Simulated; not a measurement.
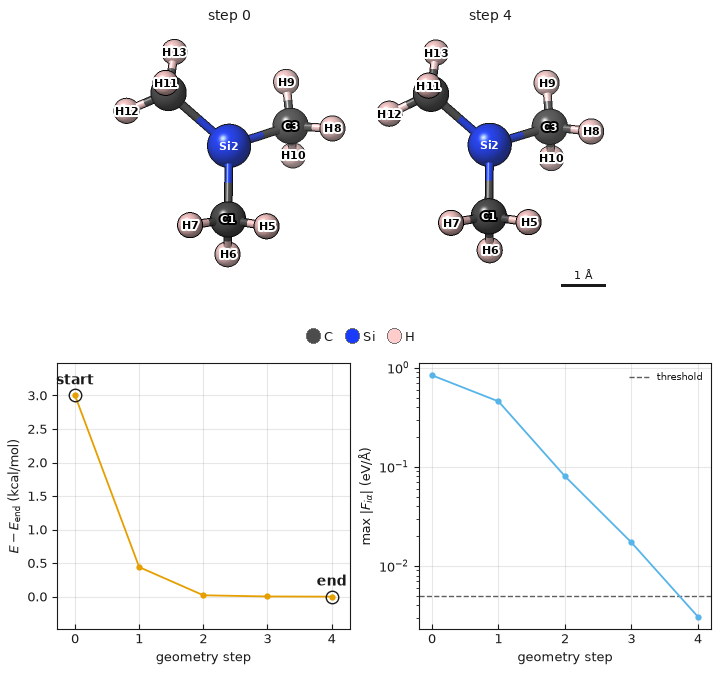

First and last geometry of a relaxation of C3H9Si (charge +1), with the history of the run. Style: ball-and-stick. Shown at a tilt.

The start comes from GFN2-xTB.

All numbers below come from RKS PBE0-D4/def2-TZVP. Set-up: force threshold 0.005 eV/Å; at most 150 steps.

Did the run converge, and what did it change?

Answer. It converged. The energy falls by 3.00 kcal/mol in 4 geometry steps. Largest force component: 0.84 eV/Å at the start, 0.0031 eV/Å at the end. The largest moves after the best rigid fit, 0.11 Å, are those of H atoms. Largest moves by element: H 0.11 Å, C 0.08 Å, Si 0.02 Å. Some distances before and after: C–Si 1.880 → 1.822 Å, C–H 1.090 → 1.097 Å. Bond angles that change, for instance: Si–C–H 111.3° → 109.2°. The run took roughly 40 core-seconds on a shared host.
